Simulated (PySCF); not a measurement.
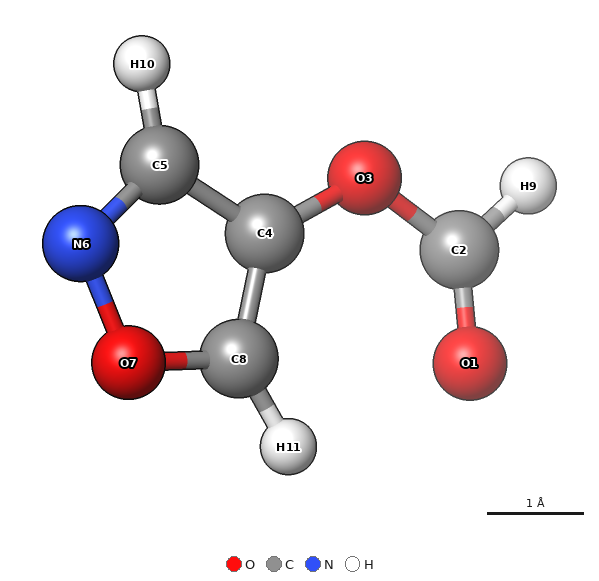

Figure 1. The structure (ball-and-stick view, seen at an oblique angle; atoms are numbered from 1 in the order of the input). Bond lengths as drawn: C–C 1.37 to 1.42 Å, C–H 1.07 to 1.10 Å, C–N 1.30 Å, C–O 1.19 to 1.37 Å and N–O 1.35 Å.

# NMR shielding calculation of C$_{4}$H$_{3}$NO$_{3}$

- system: C$_{4}$H$_{3}$NO$_{3}$, SMILES O=COc1cnoc1
- method: GIAO PBE/pcSseg-0 NMR shielding, non-relativistic, gas phase (PySCF 2.14.0)

The geometry comes from this level: GFN2-xTB. It belongs to a series of runs on one base structure; here: PBE/pcSseg-0; grid level 3; conv 1e-08. Figures and captions count atoms from 1; the log counts them from 0 in places.

## The input
```
{"job": {"kind": "nmr", "xc": "PBE", "basis": "pcSseg-0", "pop": true, "grid": 3, "scf": {"conv": 1e-08}}, "charge": 0, "multiplicity": 1}
O      2.133686    -1.032114    -0.547803
C      2.118852     0.064888    -0.079099
O      1.050439     0.772798     0.274153
C     -0.207014     0.251139     0.113922
C     -1.404935     0.927631     0.465019
N     -2.432655     0.177575     0.196715
O     -1.973757    -0.976602    -0.321595
C     -0.641756    -0.952183    -0.379192
H      3.011574     0.673150     0.136676
H     -1.517899     1.903785     0.887509
H     -0.131110    -1.807396    -0.772269
```

The first line tells a small driver script what to run in PySCF; the rest is the geometry in Å.

Run on 1 CPU thread, shared host.

Launched with:
```bash
OMP_NUM_THREADS=1 python <driver script> task.json out
```

## What the program printed
```
final grid: 142048 points
cycle   1  E = -432.9386268942  dE =  1.698e+00  |g| = 8.777e-01  |ddm| = 4.012e+00
cycle   2  E = -431.9903090354  dE =  9.483e-01  |g| = 2.302e+00  |ddm| = 3.206e+00
cycle   3  E = -433.0398539366  dE = -1.050e+00  |g| = 5.204e-01  |ddm| = 2.630e+00
cycle   4  E = -433.0898868185  dE = -5.003e-02  |g| = 1.376e-01  |ddm| = 5.577e-01
cycle   5  E = -433.0931526437  dE = -3.266e-03  |g| = 4.077e-02  |ddm| = 1.381e-01
cycle   6  E = -433.0934569184  dE = -3.043e-04  |g| = 2.053e-02  |ddm| = 5.521e-02
cycle   7  E = -433.0935516297  dE = -9.471e-05  |g| = 7.367e-03  |ddm| = 2.606e-02
cycle   8  E = -433.0935621682  dE = -1.054e-05  |g| = 2.068e-03  |ddm| = 6.884e-03
cycle   9  E = -433.0935631185  dE = -9.503e-07  |g| = 3.593e-04  |ddm| = 2.293e-03
cycle  10  E = -433.0935631221  dE = -3.638e-09  |g| = 3.235e-04  |ddm| = 6.539e-04
cycle  11  E = -433.0935631462  dE = -2.412e-08  |g| = 1.303e-04  |ddm| = 4.843e-04
cycle  12  E = -433.0935631499  dE = -3.696e-09  |g| = 2.875e-05  |ddm| = 1.273e-04
converged SCF energy = -433.0935631499

GIAO shielding tensors (ppm)
atom      isotropic    diamagn.    paramagn.     s11        s22        s33       span
  0 O     -142.215     402.770    -544.985   -439.717   -273.006    286.079    725.796
  1 C       28.086     245.990    -217.904    -78.812     77.573     85.498    164.311
  2 O      105.564     411.314    -305.750    -73.877    133.755    256.813    330.690
  3 C       44.482     253.179    -208.697     -9.526     43.435     99.537    109.064
  4 C       41.887     250.752    -208.865    -54.936     52.662    127.936    182.872
  5 N     -162.914     321.831    -484.745   -435.862   -133.734     80.855    516.717
  6 O      -68.855     409.449    -478.304   -214.423   -162.030    169.888    384.311
  7 C       27.560     254.082    -226.522    -42.845      6.625    118.901    161.745
  8 H       24.223      25.739      -1.516     19.779     23.216     29.674      9.896
  9 H       24.838      28.073      -3.235     23.857     23.903     26.752      2.895
 10 H       23.573      28.999      -5.426     20.511     22.969     27.239      6.729
```

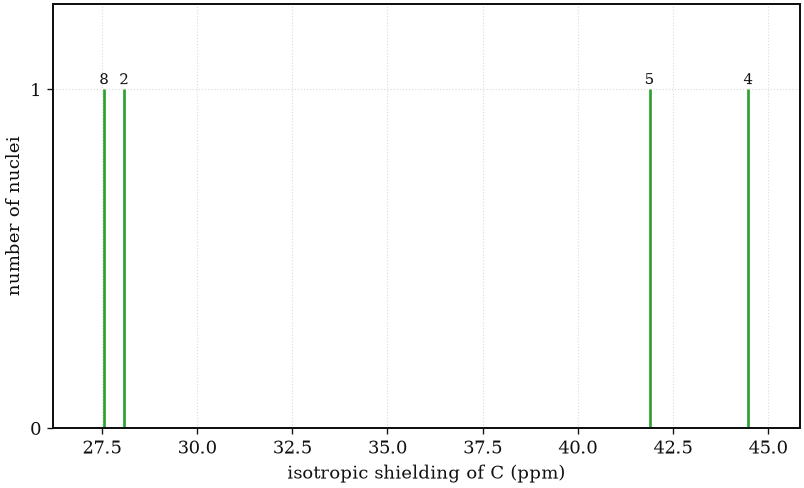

Figure 2. Isotropic shieldings of the carbon nuclei in this fixed geometry, labelled by atom number; shielding grows to the right, so chemical shift grows to the left. The least shielded is C8 (27.6 ppm), the most shielded C4 (44.5 ppm).

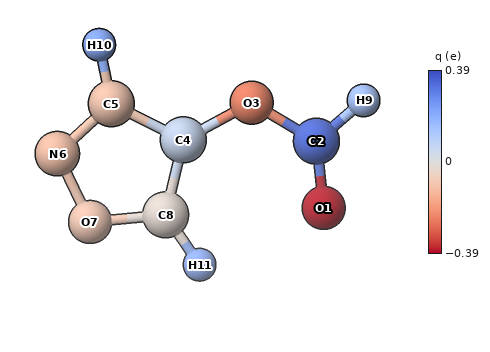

Figure 3. IAO charges, as the colour of each atom (ball-and-stick view, seen at a tilt; atoms are numbered from 1 in the order of the input). By element: O −0.37 to −0.09, C −0.09 to +0.32, N −0.11 and H +0.14 to +0.21 e.

## Summary

| quantity | value |
| --- | --- |
| outcome | converged |
| total energy | −433.093563 hartree |
| HOMO | −6.95 eV |
| LUMO | −2.12 eV |
| dipole moment | 3.09 D |
| isotropic shielding, O | −142.2 to 105.6 ppm |
| isotropic shielding, C | 27.6 to 44.5 ppm |
| isotropic shielding, N | −162.9 ppm |
| isotropic shielding, H | 23.6 to 24.8 ppm |
| wall time | 8.7 s |
| peak memory | 0.46 GiB |

## Notes

Settings chosen away from the usual ones: PBE/pcSseg-0; grid level 3; conv 1e-08.

Hardware used: one thread of Arm Neoverse V2. The machine was shared with other jobs.
